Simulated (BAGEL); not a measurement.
# HF/3-21G (density fitting with qzvpp-jkfit) run of C2H5Se− (SMILES [CH2-][Se]C)

What is the energy change on altering one bond length of C2H5Se− at HF/3-21G (density fitting with qzvpp-jkfit)? 

The results are computed with BAGEL 1.2.2.

4 further runs of the same task are left out: 4 that didn't finish.

## Step 1: The molecule

The species is C2H5Se− (8 atoms), meant as a singlet with charge -1. As SMILES, `[CH2-][Se]C`. The shape comes from GFN2-xTB, which is rough for such elements, and wasn't checked as a minimum. This is one conformer, not always the lowest.

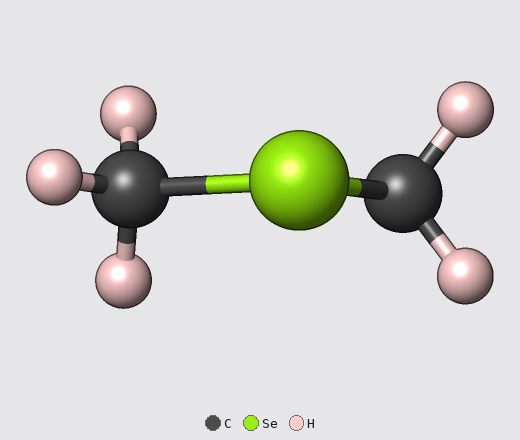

The structure, seen from a chosen angle (carbon dark grey, selenium green, hydrogen pink).

## Step 2: A single-point energy at HF/3-21G (density fitting with qzvpp-jkfit)

The input, input.json:

```json
{ "bagel": [

{
  "title": "molecule",
  "basis": "3-21g",
  "df_basis": "qzvpp-jkfit",
  "angstrom": true,
  "geometry": [
    { "atom": "C", "xyz": [   -1.148950,    0.933100,   -0.582920 ] },
    { "atom": "Se", "xyz": [    0.673080,    0.471290,   -0.837270 ] },
    { "atom": "C", "xyz": [    0.815440,   -0.870970,    0.658320 ] },
    { "atom": "H", "xyz": [   -1.653150,    0.738450,   -1.548330 ] },
    { "atom": "H", "xyz": [   -1.170430,    2.030430,   -0.447130 ] },
    { "atom": "H", "xyz": [    0.514410,   -0.375410,    1.579230 ] },
    { "atom": "H", "xyz": [    1.838350,   -1.236400,    0.732660 ] },
    { "atom": "H", "xyz": [    0.131260,   -1.690490,    0.445440 ] }
  ]
},
{
  "title": "hf",
  "charge": -1
},
{
  "title": "print",
  "file": "orbitals.molden",
  "orbitals": true
}

]}
```

Launch:

```
$ BAGEL_NUM_THREADS=1 BAGEL input.json > input.out
```

Output:

```text
* using 1 threads per process

  ===============================================================
  ===============================================================

  *** Geometry ***

  { "atom" : "C", "xyz" : [     -2.171201,      1.763303,     -1.101559 ] },
  { "atom" : "Se", "xyz" : [      1.271937,      0.890609,     -1.582211 ] },
  { "atom" : "C", "xyz" : [      1.540958,     -1.645895,      1.244045 ] },
  { "atom" : "H", "xyz" : [     -3.124001,      1.395468,     -2.925920 ] },
  { "atom" : "H", "xyz" : [     -2.211792,      3.836957,     -0.844953 ] },
  { "atom" : "H", "xyz" : [      0.972094,     -0.709422,      2.984312 ] },
  { "atom" : "H", "xyz" : [      3.473978,     -2.336457,      1.384527 ] },
  { "atom" : "H", "xyz" : [      0.248045,     -3.194563,      0.841760 ] },

  Number of auxiliary basis functions:      506

  Since a DF basis is specified, we compute 2- and 3-index integrals:
    o Being stored without compression. Storage requirement is 0.010 GB

  Number of basis functions:       50
  Number of electrons      :       51

    * METHOD: MOLECULE                             0.20

  *** RHF ***

  === Nuclear Repulsion ===
   173.7012330667

      * DIIS with orbital gradients will be used.

  === RHF iteration (3-21g) ===
      0      -2466.50162107          0.01834576           0.04
      1      -2466.56909857          0.00748654           0.04
      2      -2466.58376859          0.00135456           0.04
      3      -2466.58458883          0.00033858           0.04
      4      -2466.58467892          0.00015884           0.04
      5      -2466.58470230          0.00003667           0.04
      6      -2466.58470369          0.00001228           0.04
      7      -2466.58470386          0.00000507           0.04
      8      -2466.58470389          0.00000139           0.04
      9      -2466.58470389          0.00000055           0.04
     10      -2466.58470389          0.00000019           0.04
     11      -2466.58470389          0.00000006           0.04
     12      -2466.58470389          0.00000001           0.04
     13      -2466.58470389          0.00000000           0.04
    * SCF iteration converged.

    * Permanent dipole moment:
           (   -1.484137,     0.378034,     0.209869) a.u.

    * METHOD: HF                                   0.73

    * METHOD: PRINT                                0.01

  ===============================================================
```

It took 1.1 s on 1 thread of Arm Neoverse V1, shared host; peak memory 0.087 GiB.

## Step 3: The distorted shape at the same level

The input, hf.json:

```json
{ "bagel" : [

{
  "title" : "molecule",
  "basis" : "3-21g",
  "df_basis" : "qzvpp-jkfit",
  "angstrom" : "true",
  "geometry" : [
    { "atom" : "C", "xyz" : [   -1.967299,    1.225451,   -0.642394 ] },
    { "atom" : "Se", "xyz" : [   -0.145269,    0.763641,   -0.896744 ] },
    { "atom" : "C", "xyz" : [   -0.002909,   -0.578619,    0.598846 ] },
    { "atom" : "H", "xyz" : [   -2.471499,    1.030801,   -1.607804 ] },
    { "atom" : "H", "xyz" : [   -1.988779,    2.322781,   -0.506604 ] },
    { "atom" : "H", "xyz" : [   -0.303939,   -0.083059,    1.519756 ] },
    { "atom" : "H", "xyz" : [    1.838350,   -1.236400,    0.732660 ] },
    { "atom" : "H", "xyz" : [   -0.687089,   -1.398139,    0.385966 ] }
  ]
},
{
  "title" : "hf",
  "charge" : -1
},
{
  "title" : "print",
  "file" : "orbitals.molden",
  "orbitals" : "true"
}

]}
```

Launch:

```
$ BAGEL_NUM_THREADS=1 BAGEL hf.json > hf.out
```

Output:

```text
* using 1 threads per process

  ===============================================================
  ===============================================================

  *** Geometry ***

  { "atom" : "C", "xyz" : [     -3.717656,      2.315767,     -1.213949 ] },
  { "atom" : "Se", "xyz" : [     -0.274519,      1.443072,     -1.694601 ] },
  { "atom" : "C", "xyz" : [     -0.005497,     -1.093431,      1.131655 ] },
  { "atom" : "H", "xyz" : [     -4.670456,      1.947932,     -3.038309 ] },
  { "atom" : "H", "xyz" : [     -3.758248,      4.389420,     -0.957343 ] },
  { "atom" : "H", "xyz" : [     -0.574361,     -0.156959,      2.871923 ] },
  { "atom" : "H", "xyz" : [      3.473978,     -2.336457,      1.384527 ] },
  { "atom" : "H", "xyz" : [     -1.298410,     -2.642100,      0.729370 ] },

  Number of auxiliary basis functions:      506

  Since a DF basis is specified, we compute 2- and 3-index integrals:
    o Being stored without compression. Storage requirement is 0.010 GB

  Number of basis functions:       50
  Number of electrons      :       51

    * METHOD: MOLECULE                             0.20

  *** RHF ***

  === Nuclear Repulsion ===
   170.6530328712

      * DIIS with orbital gradients will be used.

  === RHF iteration (3-21g) ===
      0      -2466.35291877          0.01808274           0.05
      1      -2466.42514163          0.00897524           0.04
      2      -2466.44702828          0.00179122           0.04
      3      -2466.44890540          0.00048110           0.04
      4      -2466.44908911          0.00023188           0.04
      5      -2466.44912579          0.00006776           0.04
      6      -2466.44912984          0.00002845           0.04
      7      -2466.44913077          0.00001091           0.04
      8      -2466.44913093          0.00000355           0.04
      9      -2466.44913094          0.00000143           0.04
     10      -2466.44913094          0.00000064           0.04
     11      -2466.44913094          0.00000020           0.04
     12      -2466.44913094          0.00000010           0.04
     13      -2466.44913094          0.00000004           0.04
     14      -2466.44913094          0.00000002           0.04
     15      -2466.44913094          0.00000001           0.04
    * SCF iteration converged.

    * Permanent dipole moment:
           (   -0.603577,    -0.092081,     0.446918) a.u.

    * METHOD: HF                                   0.83

    * METHOD: PRINT                                0.01

  ===============================================================
```

Wall time 1.2 s (1 thread of Arm Neoverse V1, shared host); peak memory 0.087 GiB.

## Step 4: Results

At HF/3-21G (density fitting with qzvpp-jkfit):

| quantity | value |
| --- | --- |
| first shape: total energy | -2466.58470 Eh |
| first shape: HOMO energy | -0.94 eV |
| first shape: LUMO energy | 10.69 eV |
| first shape: HOMO–LUMO gap (to an unbound level, set by the basis) | 11.63 eV |
| distorted shape: total energy | -2466.44913 Eh |
| distorted shape: HOMO energy | -1.52 eV |
| distorted shape: LUMO energy | 7.37 eV |
| distorted shape: HOMO–LUMO gap (to an unbound level, set by the basis) | 8.88 eV |
| energy change with the C3–H7 bond stretched from 1.089 to 1.960 Å | 3.689 eV |

With the C3–H7 bond stretched from 1.089 to 1.960 Å the energy rises by 3.69 eV (85 kcal/mol). The first shape isn't relaxed at this level, so the change isn't measured from a minimum.
